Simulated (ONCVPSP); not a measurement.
# An ONCV potential for Cu, from input to tests

Task: generate the file, and judge it by its errors in other configurations, its logarithmic derivatives, its ghosts and its cutoff.

Program: ONCVPSP 4.0.1.1 (patched build). Reference atom: PBEsol, scalar-relativistic, spherical and spin-unpolarised. All values are calculated.

## (1) Settings

The settings as typed:

| Quantity | Value |
| --- | --- |
| element | copper (Cu, Z = 29) |
| type | optimised norm-conserving Vanderbilt (ONCV) |
| frozen core | [Ne] |
| valence charge | 19 |
| reference configuration | 3s2 3p6 3d10 4s1 |
| partial waves | 3s+4s: rc 1.30 bohr, ncon 4, nbas 8, qcut 9.4 1/bohr, 3 projectors, debl 2.1 Ha; 3p: rc 0.80 bohr, ncon 5, nbas 9, qcut 9.6 1/bohr, 2 projectors, debl 2.3 Ha; 3d: rc 1.60 bohr, ncon 5, nbas 10, qcut 11.8 1/bohr, 2 projectors, debl 2.7 Ha |
| local potential | polynomial inside 0.65 bohr (lpopt 5, dvloc0 4 Ha) |
| core correction | Teter function, fcfact 1.75, rcfact 1.7 |

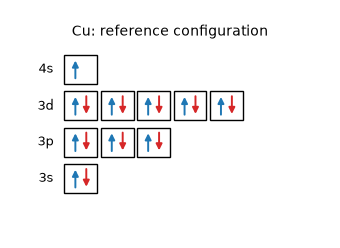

The outer shells as boxes. The arrows follow Hund's rule for the drawing; the calculation itself is spin-unpolarised.

## (2) Generation

Contents of Cu.dat:

```
# ATOM AND REFERENCE CONFIGURATION
# atsym  z   nc   nv     iexc    psfile
  Cu 29.00    3    4  -116133      upf
#
#   n    l    f
    1    0    2.00
    2    0    2.00
    2    1    6.00
    3    0    2.00
    3    1    6.00
    3    2   10.00
    4    0    1.00
#
# PSEUDOPOTENTIAL AND OPTIMIZATION
# lmax
    2
#
#   l,   rc,      ep,       ncon, nbas, qcut
    0    1.30    0.00    4    8    9.40
    1    0.80    0.00    5    9    9.60
    2    1.60    0.00    5   10   11.80
#
# LOCAL POTENTIAL
# lloc, lpopt,  rc(5),   dvloc0
    4    5    0.65    4.00
#
# VANDERBILT-KLEINMAN-BYLANDER PROJECTORs
# l, nproj, debl
    0    3    2.10
    1    2    2.30
    2    2    2.70
#
# MODEL CORE CHARGE
# icmod, fcfact, rcfact
    3    1.75    1.70
#
# LOG DERIVATIVE ANALYSIS
# epsh1, epsh2, depsh
   -6.00    5.00    0.04
#
# OUTPUT GRID
# rlmax, drl
    6.00    0.01
#
# TEST CONFIGURATIONS
# ncnf
    4
# nvcnf
#   n    l    f
    4
    3    0    2.00
    3    1    6.00
    3    2   10.00
    4    0    0.00
#
    4
    3    0    2.00
    3    1    6.00
    3    2    9.00
    4    0    0.00
#
    4
    3    0    2.00
    3    1    6.00
    3    2    8.00
    4    0    0.00
#
    4
    3    0    2.00
    3    1    6.00
    3    2   10.00
    4    0    0.50
#
```

The run is started by

```console
$ oncvpsp.x < Cu.dat > Cu.out
```

The output, Cu.out (without the consistency checks and plot data):

```text
ONCVPSP  (Optimized Norm-Conservinng Vanderbilt PSeudopotential)
scalar-relativistic version 4.0.1.1, modified

#   n    l    f        energy (Ha)
    1    0    2.00    -3.2497347E+02
    2    0    2.00    -3.9007500E+01
    2    1    6.00    -3.3677990E+01
    3    0    2.00    -4.2042910E+00
    3    1    6.00    -2.6459231E+00
    3    2   10.00    -1.8594224E-01
    4    0    1.00    -1.6936025E-01

Reference configufation results
  iterations    41
  all-electron total energy (Ha)   -1.65349048D+03

Begin loop to  construct optimized pseudo wave functions
and semi-local pseudopoentials for all angular momenta

   Wellstate for l =  0  n =  5
     eigenvalue =   1.9306
     asymptotic potential =   2.4306
     half-point radius =  2.7515

Calculating optimized projector #   1

 for l=   0

    Fraction of norm inside rc  0.968664
    Optimizing pswf for qcut=   9.41 a_B^-1,  ecut=  44.23 Ha
    Residual kinetic energy error=  1.61D-06 Ha

    Energy error per electron        Cutoff
         Ha          eV             Ha
         0.01000     0.27211       12.29
         0.00100     0.02721       25.34
         0.00010     0.00272       34.08
         0.00001     0.00027       39.67

Calculating optimized projector #   2

 for l=   0

    Fraction of norm inside rc  0.042489
    Optimizing pswf for qcut=   9.41 a_B^-1,  ecut=  44.23 Ha
    Residual kinetic energy error=  2.32D-06 Ha

    Energy error per electron        Cutoff
         Ha          eV             Ha
         0.01000     0.27211        8.65
         0.00100     0.02721       14.70
         0.00010     0.00272       32.63
         0.00001     0.00027       39.85

Calculating optimized projector #   3

 for l=   0

    Fraction of norm inside rc  0.094021
    Optimizing pswf for qcut=   9.41 a_B^-1,  ecut=  44.23 Ha
    Residual kinetic energy error=  1.26D-05 Ha

    Energy error per electron        Cutoff
         Ha          eV             Ha
         0.01000     0.27211       10.94
         0.00100     0.02721       29.09
         0.00010     0.00272       38.06
         0.00001     0.00027       44.99

WARNING wellstate: negative energy specified for n= 4 l=  1
WARNING scattering state with energy  0.25000000
WARNING will be used for the first projector

   Wellstate for l =  1  n =  4
     eigenvalue =   0.2500
     asymptotic potential =   0.7500
     half-point radius =  3.5981

Calculating optimized projector #   1

 for l=   1

    Fraction of norm inside rc  0.626521
    Optimizing pswf for qcut=   9.59 a_B^-1,  ecut=  45.97 Ha
    Residual kinetic energy error=  1.90D-03 Ha

    Energy error per electron        Cutoff
         Ha          eV             Ha
         0.01000     0.27211       33.60
         0.00100     0.02721      113.08
         0.00010     0.00272      368.97
         0.00001     0.00027      423.84

Calculating optimized projector #   2

 for l=   1

    Fraction of norm inside rc  0.031771
    Optimizing pswf for qcut=   9.59 a_B^-1,  ecut=  45.97 Ha
    Residual kinetic energy error=  1.30D-04 Ha

    Energy error per electron        Cutoff
         Ha          eV             Ha
         0.01000     0.27211       24.77
         0.00100     0.02721       34.19
         0.00010     0.00272       61.61
         0.00001     0.00027      277.31

   Wellstate for l =  2  n =  5
     eigenvalue =   2.5141
     asymptotic potential =   3.0141
     half-point radius =  3.2015

Calculating optimized projector #   1

 for l=   2

    Fraction of norm inside rc  0.843075
    Optimizing pswf for qcut=  11.79 a_B^-1,  ecut=  69.55 Ha
    Residual kinetic energy error=  1.15D-05 Ha

    Energy error per electron        Cutoff
         Ha          eV             Ha
         0.01000     0.27211       41.97
         0.00100     0.02721       49.98
         0.00010     0.00272       56.48
         0.00001     0.00027      105.09

Calculating optimized projector #   2

 for l=   2

    Fraction of norm inside rc  0.157538
    Optimizing pswf for qcut=  11.79 a_B^-1,  ecut=  69.55 Ha
    Residual kinetic energy error=  1.37D-06 Ha

    Energy error per electron        Cutoff
         Ha          eV             Ha
         0.01000     0.27211       42.98
         0.00100     0.02721       52.22
         0.00010     0.00272       59.41
         0.00001     0.00027       64.88

Construct Vanderbilt / Kleinmman-Bylander projectors

B matrix Hermiticity error, ll=   0
   1   2    4.1970E-04
   1   3   -8.6907E-04
   2   3    8.1141E-05

  Orthonormal projector coefficients  2.4261E+01  6.2002E+00  9.2079E-01

B matrix Hermiticity error, ll=   1
   1   2    3.5376E-04

  Orthonormal projector coefficients  1.8193E+01  5.9259E+00

B matrix Hermiticity error, ll=   2
   1   2   -2.6503E-04

  Orthonormal projector coefficients -5.1650E+00 -3.7412E+00

Model core correction analysis
  based on d2Exc/dn_idn_j

d2excae - all-electron derivatives

   -4.240909D-02   -3.944669D-02   -2.751166D-02   -1.532318D-03
   -3.944685D-02   -3.792420D-02   -2.718616D-02   -1.868360D-03
   -2.751200D-02   -2.718637D-02   -2.463616D-02   -7.531538D-03
   -1.532249D-03   -1.868159D-03   -7.528075D-03   -3.748604D-02

d2excps - pseudofunction derivatives with no core correction

   -5.546410D-02   -4.279828D-02   -2.686429D-02   -2.350923D-03
   -4.279969D-02   -4.050114D-02   -2.847083D-02   -2.075087D-03
   -2.686440D-02   -2.847101D-02   -2.571166D-02   -7.381314D-03
   -2.351564D-03   -2.074899D-03   -7.377849D-03   -3.752509D-02

rms 2nd derivative error    3.590943E-03

rmatch, rhocmatch    0.3649   61.3192

Teter function model core charge with specified parameters

d2excps - pseudofunction derivatives with core correction

   -4.263748D-02   -3.788723D-02   -2.543976D-02   -1.724567D-03
   -3.788731D-02   -3.707277D-02   -2.720395D-02   -1.856737D-03
   -2.543986D-02   -2.720405D-02   -2.518872D-02   -7.321538D-03
   -1.724499D-03   -1.856532D-03   -7.318071D-03   -3.749421D-02

rms 2nd derivative error    9.583884E-04

Pseudoatom total energy -191.459817

Diagnostic tests using Vanderbilt-Kleinman-Bylander pseudopotentials
  1 or more projectors used as specified by nproj input data

   l    rcore       rmatch      e in        delta e   norm test  slope test

   0   1.3049077   1.3445275  -4.2042910   0.0000074   1.0002454   1.0002202
   0   1.3049077   1.3445275  -0.1693602   0.0000040   1.0000382   1.0000294
   0   1.3049077   1.3445275   1.9306397   0.0000669   1.0002786   1.0002786

   1   0.8037914   0.8281963  -2.6459231  -0.0000648   1.0002196   1.0002953
   1   0.8037914   0.8281963   0.2500000   0.0000421   1.0004948   1.0004948

   2   1.6088262   1.6576736  -0.1859422  -0.0000015   1.0001127   1.0001198
   2   1.6088262   1.6576736   2.5140578   0.0000478   1.0001394   1.0001394

 Testing for bound ghosts
   n   l    E NL Schr. Eq   E Basis Diag.   E Cutoff

   1   0       -4.204284       -4.204281    206.09
   2   0       -0.169356       -0.030362    206.09

   2   1       -2.645988       -2.641308    610.86

   3   2       -0.185944       -0.184213    214.26

 Testing for highly-localized positive-energy ghosts
       l    <radius>/rc     E Basis Diag.   E Cutoff

       0        0.908014       24.721656    206.09  WARNING - GHOST(+)

Test configuration 0

   n   l     f        eae           eps        diff
   1   0  2.0000 -324.97347039
   2   0  2.0000  -39.00749990
   2   1  6.0000  -33.67798976
   3   0  2.0000   -4.20429104   -4.20428365    7.39D-06
   3   1  6.0000   -2.64592314   -2.64598793   -6.48D-05
   3   2 10.0000   -0.18594224   -0.18594372   -1.48D-06
   4   0  1.0000   -0.16936025   -0.16935629    3.96D-06

    Total energies and differences
      AE_ref= -1.65349048D+03  AE_tst= -1.65349048D+03  dif=  0.00D+00
      PS_ref= -1.91459817D+02  PS_tst= -1.91459817D+02  dif= -2.64D-11
      PSP excitation error=  2.64D-11

Test configuration 1

   n   l     f        eae           eps        diff
   1   0  2.0000 -325.28907822
   2   0  2.0000  -39.31314948
   2   1  6.0000  -33.98450218
   3   0  2.0000   -4.51954537   -4.51956413   -1.88D-05
   3   1  6.0000   -2.96243084   -2.96198775    4.43D-04
   3   2 10.0000   -0.50135177   -0.50166420   -3.12D-04

    Total energies and differences
      AE_ref= -1.65349048D+03  AE_tst= -1.65319260D+03  dif=  2.98D-01
      PS_ref= -1.91459817D+02  PS_tst= -1.91162157D+02  dif=  2.98D-01
      PSP excitation error=  2.18D-04

Test configuration 2

   n   l     f        eae           eps        diff
   1   0  2.0000 -325.91458699
   2   0  2.0000  -39.95090070
   2   1  6.0000  -34.62084051
   3   0  2.0000   -5.14282741   -5.14246767    3.60D-04
   3   1  6.0000   -3.58067272   -3.58037332    2.99D-04
   3   2  9.0000   -1.08797326   -1.08701702    9.56D-04

    Total energies and differences
      AE_ref= -1.65349048D+03  AE_tst= -1.65240935D+03  dif=  1.08D+00
      PS_ref= -1.91459817D+02  PS_tst= -1.90378853D+02  dif=  1.08D+00
      PSP excitation error=  1.69D-04

Test configuration 3

psatom: WARNING lschvkbb convergence error n,l,iter=   3   2   3
ea(ii),et,emin,emax -1.859437E-01 -2.045381E-01 -2.045381E-01 -2.045381E-01
run_config: WARNING for fully non-local PS atom, stg. 1
 WARNING no output for configuration 4

Test configuration 4

   n   l     f        eae           eps        diff
   1   0  2.0000 -325.12316888
   2   0  2.0000  -39.15283676
   2   1  6.0000  -33.82370859
   3   0  2.0000   -4.35395164   -4.35392808    2.36D-05
   3   1  6.0000   -2.79618779   -2.79600883    1.79D-04
   3   2 10.0000   -0.33606044   -0.33619314   -1.33D-04
   4   0  0.5000   -0.29626268   -0.29609028    1.72D-04

    Total energies and differences
      AE_ref= -1.65349048D+03  AE_tst= -1.65337449D+03  dif=  1.16D-01
      PS_ref= -1.91459817D+02  PS_tst= -1.91343913D+02  dif=  1.16D-01
      PSP excitation error=  8.09D-05
```

Wall time 5.9 s (1 thread of Neoverse-V1, shared host).

The projector energies used in the p channel were -2.646, 0.250 Ha; the program set a typed value aside.

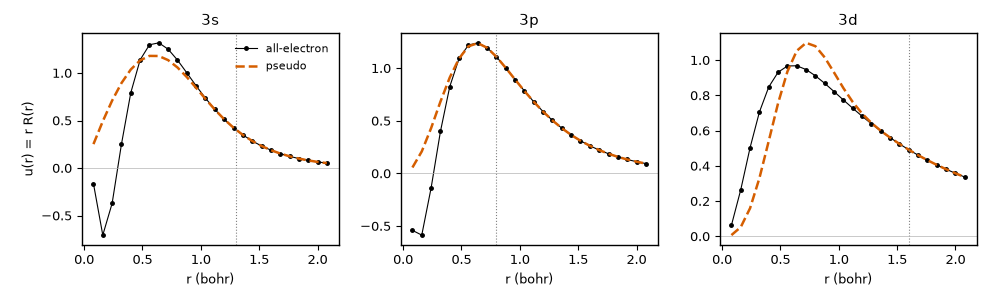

All-electron and pseudo partial waves (3s, 3p, 3d), with the matching radii dotted. The curves join 26 sampled radii, too few to resolve the innermost nodes.

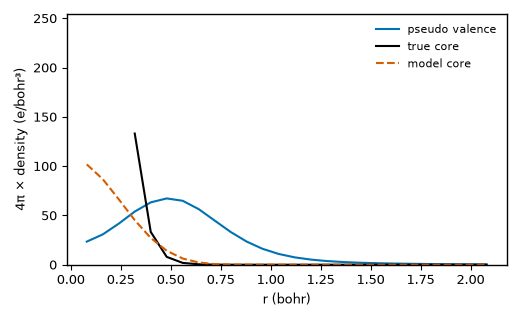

Valence density, true core and model core. The true core is left out near the nucleus, where the program caps it.

## (3) The configuration tests of the same run

1 test gave no usable energy difference (3s2 3p6 3d8 4s0).

The tests as a table, with energies relative to 3s2 3p6 3d10 4s1.

```tsv
valence configuration	charge	ΔE all-electron (eV)	error AE − PS (meV)
3s2 3p6 3d10 4s0	+1	8.106	+5.9
3s2 3p6 3d9 4s0	+2	29.419	+4.6
3s2 3p6 3d10 4s0.5	+0.5	3.156	+2.2
```

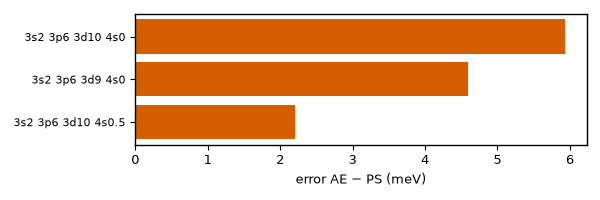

Error of the potential in each test configuration.

## (4) Logarithmic derivatives

Taken from the files of the generation run. The phase is arctan(r·R′/R) of the radial function R, unwrapped, with energies in Ha. A pole is an energy at which the radial function vanishes at the test radius. The pseudo phase is shifted by a multiple of π to meet the all-electron one at the reference energy. Levels narrower than the energy grid can be missing from the poles. The last column is the largest difference on the grid between −0.5 and +0.5 Ha.

| channel | radius (bohr) | reference (Ha) | poles AE | poles PS | window around the reference with phases within 0.05 rad (Ha) | largest difference near zero (rad) |
| --- | --- | --- | --- | --- | --- | --- |
| s | 1.32 | -0.17 | -3.80 | -3.80 | the whole range | 0.000 |
| p | 0.81 | -2.65 | 3.30 | 3.29 | the whole range | 0.000 |
| d | 1.63 | -0.19 | 0.17 | 0.17 | the whole range | 0.000 |

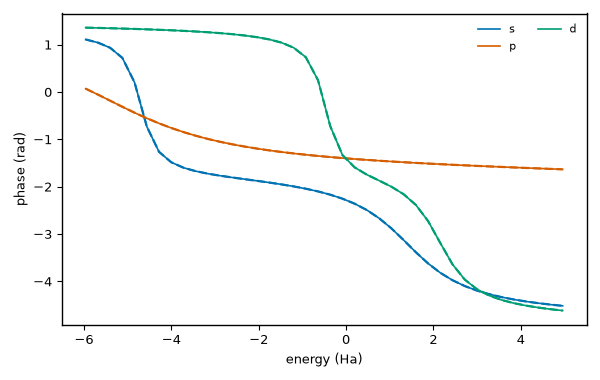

All-electron (solid) and pseudo (dashed) phases against energy.

## (5) Convergence and ghost test

Read off the output, the cutoffs (Ha) at which the residual kinetic energy of the hardest occupied pseudo-wave falls to 1 and 0.1 mHa per electron: 113 Ha and 369 Ha.

The program's own ghost test: no bound ghost flagged; GHOST(+) flagged for s at 672.7 eV.

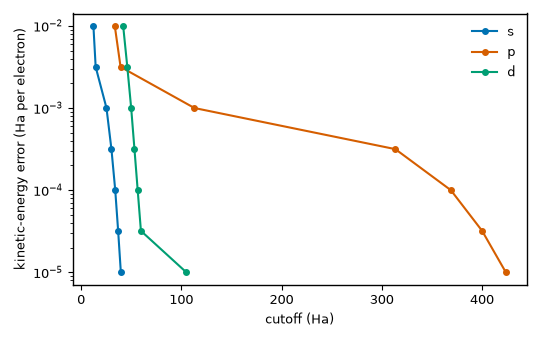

Convergence profile of the first projector's wave in each channel.

## (6) Results

| quantity | value |
| --- | --- |
| cutoffs for 1 and 0.1 mHa per electron, occupied waves | 113 Ha and 369 Ha |
| bound ghosts | none found |
| GHOST(+) flags | s at 673 eV |
| largest test error (AE − PS) | +5.9 meV, for 3s2 3p6 3d10 4s0 (1 test unsolved) |
| largest phase difference near zero energy, channels read | 0.000 rad |
| rms error of d²Exc/dn², without and with the model core | 3.59 and 0.96 mHa |
| projector energies reset by the program | p: -2.646, 0.250 Ha |

What this shows: By total energies transferability is good where solved: the largest error is 5.9 meV on 8.1 eV, for 3s2 3p6 3d10 4s0. Of the tests 1 gave no usable energy difference, which is a warning in itself. It counts as very hard, with 113 Ha needed at the looser tolerance. The tighter tolerance needs 369 Ha, and converged work needs a cutoff nearer that. At the looser tolerance the 3p wave is the slowest; 3d needs 50 Ha. No bound ghost shows below the valence levels. Near zero energy the phases of the channels with partial waves agree within 0.001 rad. The program also flags highly localised states, GHOST(+) (s). These are tests on the free atom; a crystal test is still owed.
